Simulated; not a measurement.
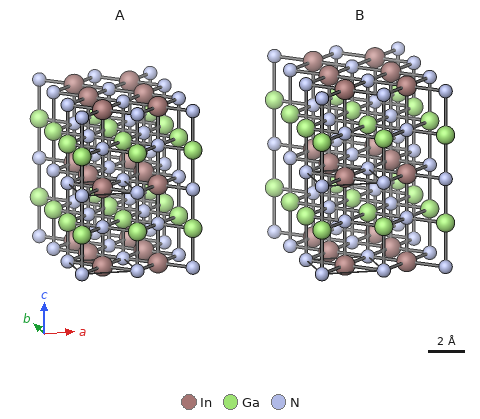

Two geometries of solid InGaN$_{2}$ (a generated structure, set up in P4/mmm) (coarse preliminary run), drawn at one scale. One is the start of a relaxation, the other its converged end. The picture is a ball-and-stick view of the cell of the calculation, repeated 2 × 3 × 2 with one cell outlined, seen slightly off an axis.

Method: DFT PBE, scalar-relativistic, plane waves, PAW. Set-up: plane-wave cutoff 420 eV; k-point mesh 6 × 6 × 4; occupations gaussian; smearing width 0.1 eV; no spin polarisation; cell and atoms relaxed; force threshold 0.04 eV/Å; at most 70 steps.

> Which of the two is the end point?

Structure A is the relaxed one. No atom moves by more than 0.005 Å relative to the cell. The drawn cell changes as follows: a = b 3.575 → 3.207 Å (−10.3 %), c 5.056 → 4.505 Å (−10.9 %); the volume changes by −28.3 %. Near-neighbour distances that change, for instance: In–N 2.528 → 2.252 Å, Ga–N 2.528 → 2.252 Å. The space group stays P4/mmm (No. 123). The energy falls by 500 meV per atom in 5 accepted moves (7 points after the start). All forces vanish by symmetry, so only the cell relaxes. Pressure: −24.80 GPa at the start and 0.00 GPa at the end. The SCF was repeated twice at an unchanged geometry on a basis and grid sized afresh for the cell, which shifted the energy by 3.7 meV per atom at most. The run took 22 s on 1 thread of Arm Neoverse V1, with other jobs on the host, peak memory 0.35 GiB.
